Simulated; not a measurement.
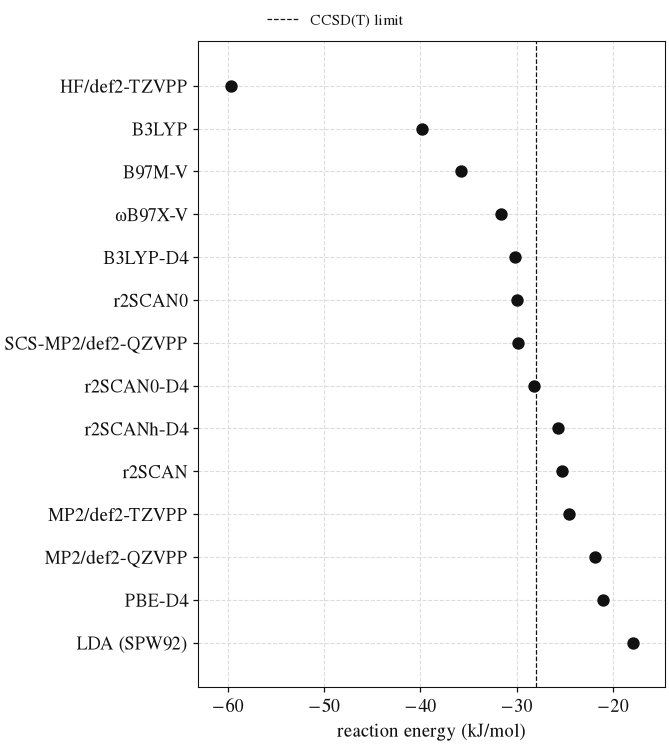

Electronic reaction energy of C₂H₆Si (CC[SiH]) [singlet] + H₂ ([H][H]) → SiH₂ ([SiH2]) [singlet] + C₂H₆ (CC) (SMILES in brackets) at several levels (functionals in def2-TZVPP unless a basis is named), isolated molecules at PBE0-D4 triple-zeta geometries, minima by their frequencies, no zero-point or thermal terms. The line is frozen-core CCSD(T) at the basis limit (MP2 extrapolated from triple and quadruple zeta, plus CCSD(T) less MP2 in a smaller set). No dispersion term is added to B3LYP, r2SCAN0 and r2SCAN. The distance of SCS-MP2/def2-QZVPP, MP2/def2-TZVPP and MP2/def2-QZVPP to the limit includes basis error. The limit lies 4.4 kJ/mol from CCSD(T)/def2-TZVPP, so the line itself is uncertain by a part of that.

> Which level comes closest to the line (CCSD(T) limit), and which misses most?

Closest r2SCAN0-D4 (−28.2 kJ/mol), against −28.0 kJ/mol; farthest HF/def2-TZVPP (−59.7 kJ/mol).

> Give the values.

```
             level  kJ/mol  less CCSD(T) limit
     HF/def2-TZVPP   −59.7               −31.7
             B3LYP   −39.8               −11.8
            B97M-V   −35.8                −7.8
           ωB97X-V   −31.6                −3.6
          B3LYP-D4   −30.2                −2.2
           r2SCAN0   −29.9                −1.9
SCS-MP2/def2-QZVPP   −29.9                −1.9
        r2SCAN0-D4   −28.2                −0.2
        r2SCANh-D4   −25.6                 2.4
            r2SCAN   −25.3                 2.8
    MP2/def2-TZVPP   −24.6                 3.5
    MP2/def2-QZVPP   −21.8                 6.2
            PBE-D4   −21.0                 7.0
       LDA (SPW92)   −17.9                10.1
     CCSD(T) limit   −28.0                 0.0
```
